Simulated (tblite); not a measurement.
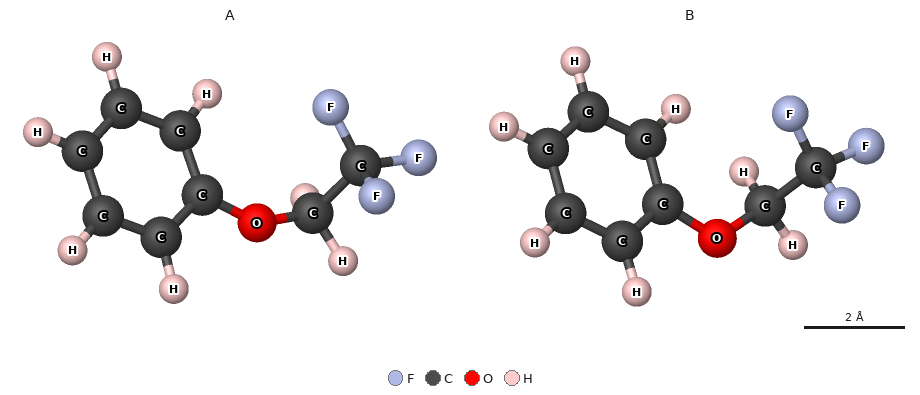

Two geometries of C$_{8}$H$_{7}$F$_{3}$O, drawn at one scale. One is the start of a relaxation, the other its converged end. The picture is a ball-and-stick view, seen at a tilt.

Computed with tblite, GFN2-xTB geometry optimisation, gas phase. 

> Which of the two is the end point?

Structure B is the relaxed one. The energy falls by 104.2 kJ/mol in 92 geometry steps. An H atom moves most after the best rigid fit: 0.75 Å. Largest moves by element: H 0.75 Å, F 0.48 Å, O 0.31 Å, C 0.27 Å. Among the contacts that change: C–F 1.403 → 1.334 Å, C–O 1.335 → 1.392 Å, C–H 1.147 → 1.095 Å, C–C 1.506 → 1.536 Å. Among the angles between lasting bonds that change: C–O–C 146.0° → 120.8°, F–C–C 104.2° → 112.2°, H–C–H 102.0° → 109.3°. Groups turn about C–O by about 20°. Cost: 0.76 s on 2 threads of AMD EPYC 7R43 64-Core Processor, on a shared host.
